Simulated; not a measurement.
Input of the run:

```
crystal:
  lattice:
    - [1.553515, 2.690765, 0.0]
    - [-1.553515, 2.690765, 0.0]
    - [0.0, 0.0, 24.3036]
  atoms:
    - { symbol: Al, position: [0.3333, 0.3334, 0.25] }
    - { symbol: Al, position: [0.6666, 0.6667, 0.75] }
    - { symbol: "N", position: [0.0, 0.0, 0.0] }
    - { symbol: "N", position: [0.0, 0.0, 0.5] }
    - { symbol: Nb, position: [0.0, 0.0, 0.1547] }
    - { symbol: Nb, position: [0.0, 0.0, 0.6547] }
    - { symbol: Nb, position: [0.0, 0.0, 0.3453] }
    - { symbol: Nb, position: [0.0, 0.0, 0.8453] }
    - { symbol: Nb, position: [0.3333, 0.3334, 0.0542] }
    - { symbol: Nb, position: [0.6666, 0.6667, 0.5542] }
    - { symbol: Nb, position: [0.3333, 0.3334, 0.4458] }
    - { symbol: Nb, position: [0.6667, 0.6667, 0.9458] }
    - { symbol: "N", position: [0.6667, 0.6666, 0.10496] }
    - { symbol: "N", position: [0.3334, 0.3333, 0.60496] }
    - { symbol: "N", position: [0.6667, 0.6666, 0.39504] }
    - { symbol: "N", position: [0.3333, 0.3333, 0.89504] }
  symmetry: { tolerance: 0.0003 }
kpoints:
  mp_grid: { grid: [12, 12, 2], shift: [0, 0, 0] }
magnetization:
  spin_polarized: false
scf:
  occupations: { method: fermi_dirac, width: 0.0334 }
  lower_state_search: "off"
  max_iter: 200
hamiltonian:
  pseudopotentials: { kind: paw }
  xc: pbe
basis:
  ecutwfc: 420
  fft_grid_basis: typed
output:
  forces: true
  stress: true
  eigenvalues: true
  populations: true
  elf: true
  write_potential: true
  volumetric_format: npy
  dos:
    e_range: [-12, 8]
    de: 0.05
    projected: { site_lists: { Al: [Al], "N": ["N"], Nb: [Nb] } }
checkpoint:
  read: saved_state
```

Predict the main features of the density of states.

It is a metal. The density of states at the Fermi level is about 8.3 per eV and cell (mean within 0.25 eV), or 0.52 per atom. By projected weight, the states within 0.3 eV of the Fermi level are Nb 4d (80 %) and N 2p (15 %). The tallest peak in the window is at −6.4 eV; by projected weight it is N 2p (60 %) and Nb 4d (35 %).

The structure was built from a prototype or by substitution, so it need not be a known phase. The atoms aren't at rest in this cell (largest force 1.0 eV/Å), so the relaxed material can differ.

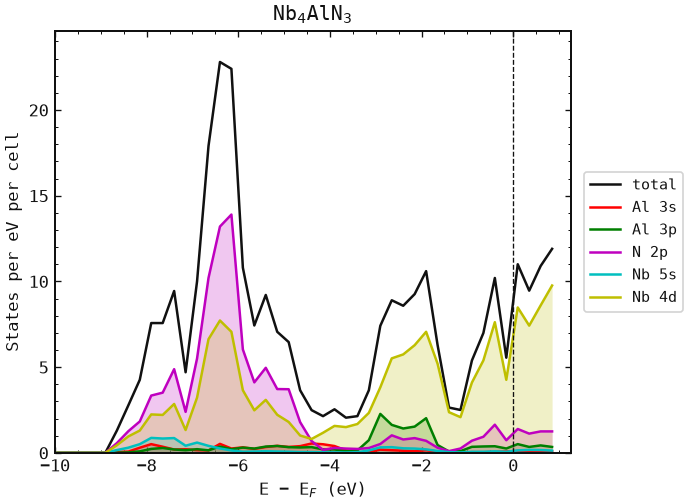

Density of states. Energies are counted from the Fermi level. The partial curves are projected on Löwdin-orthogonalised atomic shells.

Figure made from data computed with an electronic-structure code.

The run behind this (16 atoms in its input) took 45 s of wall time on one thread (processor not recorded). The program was a development build.
